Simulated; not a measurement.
**Li2S: single-point calculation**

- system: Li2S (slab, 9 atoms in the cell)
- method: DFT, LDA, all-electron LAPW

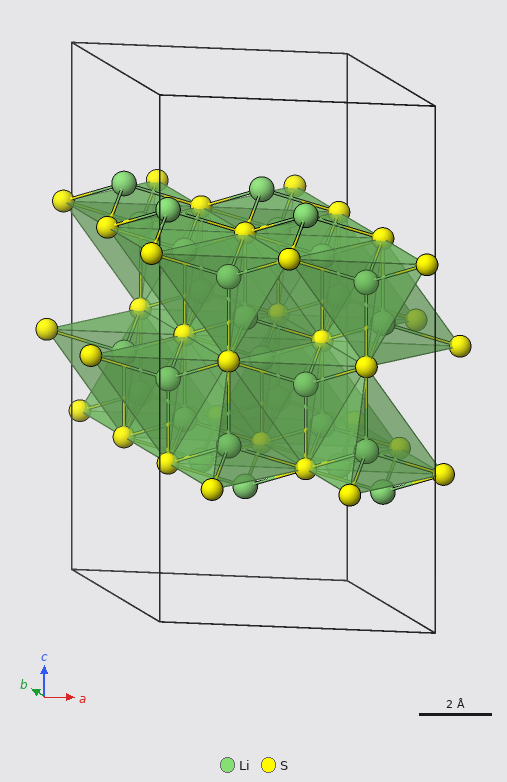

The structure as given in the input (polyhedral view of the 2 × 2 repeat of the cell, with the vacuum cut short, seen slightly off an axis; polyhedra are completed across the faces of the cell).

### The input
```yaml
crystal:
  lattice:
    - [3.9363716791, 0.0, 0.0]
    - [-1.9681858395, 3.4089978728, 0.0]
    - [0.0, 0.0, 24.0351]
  atoms:
    - { symbol: Li, position: [0.8333333335, 0.6666666665, 0.3328468563] }
    - { symbol: S, position: [0.1666666665, 0.3333333335, 0.3662774853] }
    - { symbol: Li, position: [0.5000000005, 0.9999999995, 0.3997081134] }
    - { symbol: Li, position: [0.1666666665, 0.3333333335, 0.4665693714] }
    - { symbol: S, position: [0.5000000005, 0.9999999995, 0.4999999996] }
    - { symbol: Li, position: [0.8333333335, 0.6666666665, 0.5334306286] }
    - { symbol: Li, position: [0.5000000005, 0.9999999995, 0.6002918858] }
    - { symbol: S, position: [0.8333333335, 0.6666666665, 0.6337225147] }
    - { symbol: Li, position: [0.1666666665, 0.3333333335, 0.6671531437] }
kpoints:
  mp_grid: { grid: [8, 8, 1] }
scf:
  occupations: { method: fermi_dirac, width: 0.02 }
  NELM: 400
  max_iter: 100
hamiltonian:
  xc: lda
  pseudopotentials: { kind: all_electron, lapw: { basis_error: 0.001 } }
output:
  forces: true
  stress: true
  eigenvalues: true
  populations: true
efield:
  axis: 3
  amplitude: 0
  dipole_correction: true
```

Launched with:
```bash
dft run input.yaml --threads 3 --pin off --max-ram 8192MiB --backend cpu --events-out ev --progress --plain --runs-dir out
```

### Log
```
Error: YAML parse error: error: line 20 column 3: unknown field `NELM`, expected one of max_iter, algorithm, n_extra_bands, self_checks, convergence, lower_state_search, omitted_lower_state_checks, lower_solution_reach, mixing, occupations, eigensolver, initial_density, exx
  --> <input>:20:3
   |
18 | scf:
19 |   occupations: { method: fermi_dirac, width: 0.02 }
20 |   NELM: 400
   |   ^ unknown field `NELM`, expected one of max_iter, algorithm, n_extra_bands, self_checks, convergence, lower_state_search, omitted_lower_state_checks, lower_solution_reach, mixing, occupations, eigensolver, initial_density, exx
21 |   max_iter: 100
22 | hamiltonian:
   |
```

### Outcome

```tsv
quantity	value
outcome	refused by the program
hardware	3 threads of Intel Xeon (Sapphire Rapids), 16 GiB of memory available, shared host
```

### What went wrong

The input was spoiled on purpose: a keyword of another program (`scf.NELM`). The program refused the input: “YAML parse error: error: line 20 column 3: unknown field `NELM`, expected one of max_iter, algorithm, n_extra_bands, self_checks, convergence, lower_state_search, omitted_lower_state_checks, lower_solution_reach, mixing, occupations, eigensolver, initial_density, exx --> <input>:20:3 | 18 | scf: 19 | occupations: { …”

The run behind this (9 atoms in its input) lasted 0.02 s of wall time on 3 threads of Intel Xeon Platinum 8488C (Sapphire Rapids). The machine was shared, so the time is rough. The program was a development build.
